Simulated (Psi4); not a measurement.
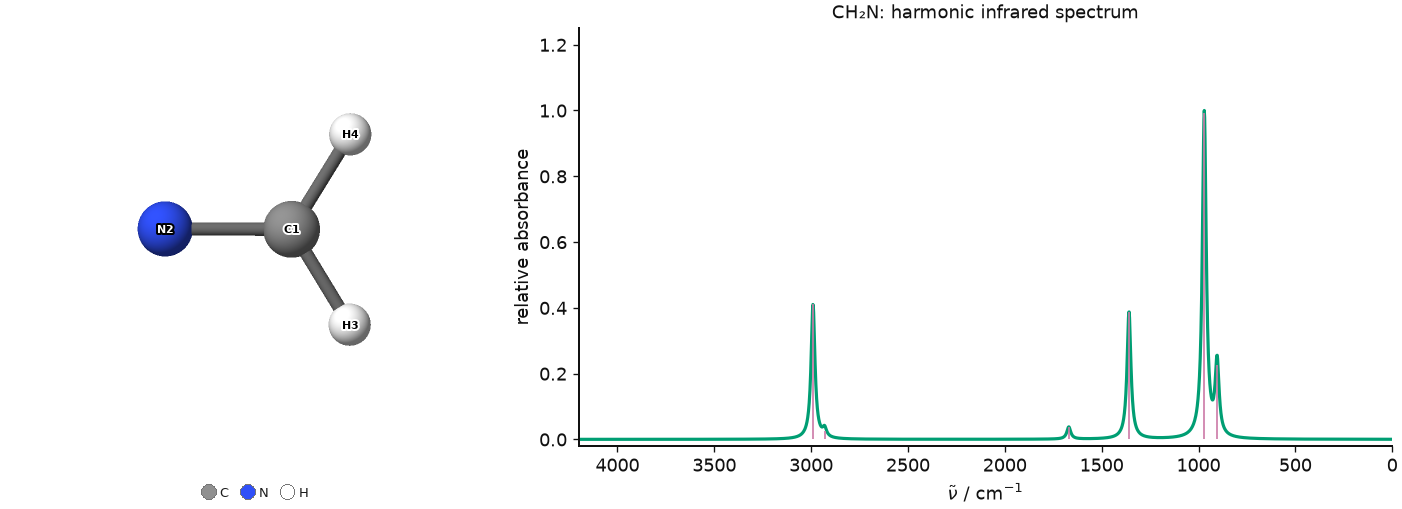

Infrared spectrum of CH₂N, SMILES C=[N], doublet. Unscaled harmonic wavenumbers and double-harmonic intensities, TPSS/aug-cc-pVDZ with Psi4 1.11, at a geometry relaxed at this level, isolated molecule. Lorentzian lines of 24 cm⁻¹ full width. Close modes add up in the curve.

### Which lines are the most intense?

970.1 cm⁻¹ (36.2 km/mol), 2990.3 cm⁻¹ (15.0 km/mol) and 1358.9 cm⁻¹ (14.2 km/mol).

### List the modes.

```tsv
cm⁻¹	km/mol
904.0	8.2
970.1	36.2
1358.9	14.2
1669.8	1.4
2930.6	1.0
2990.3	15.0
```

Caveats: double-zeta basis.

The Psi4 run behind this (4 atoms in its input) took 6.4 min (wall time) on one thread of AMD EPYC 7R43 (Zen 3). The command was `psi4 -n 1 job.in job.out`. The host was shared with other jobs, which can slow a run.
